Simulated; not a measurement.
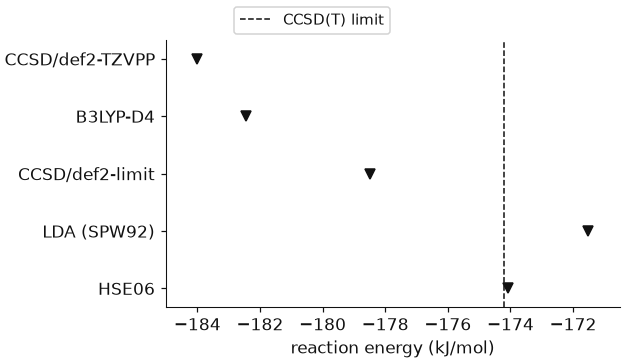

Electronic reaction energy of CH₇BOSi (CB(O)[SiH3]) + HF (F) → CH₄BFO (CB(O)F) + SiH₄ ([SiH4]) (SMILES in brackets) at several levels (functionals in def2-TZVPP unless a basis is named), isolated molecules at PBE0-D4 triple-zeta geometries, minima by their frequencies, no zero-point or thermal terms. The line is frozen-core CCSD(T) at the basis limit (MP2 extrapolated from triple and quadruple zeta, plus CCSD(T) less MP2 in a smaller set). No dispersion term is added to HSE06. The distance of CCSD/def2-TZVPP to the limit includes basis error. The limit lies 5.5 kJ/mol from CCSD(T)/def2-TZVPP, so the line itself is uncertain by a part of that.

What range do the values span, the line included?

From −184.0 kJ/mol (CCSD/def2-TZVPP) to −171.5 kJ/mol (LDA (SPW92)).

Give the values.

| level | kJ/mol | less CCSD(T) limit |
| --- | --- | --- |
| CCSD/def2-TZVPP | −184.0 | −9.8 |
| B3LYP-D4 | −182.5 | −8.3 |
| CCSD/def2-limit | −178.5 | −4.3 |
| LDA (SPW92) | −171.5 | 2.7 |
| HSE06 | −174.1 | 0.1 |
| CCSD(T) limit | −174.2 | 0.0 |
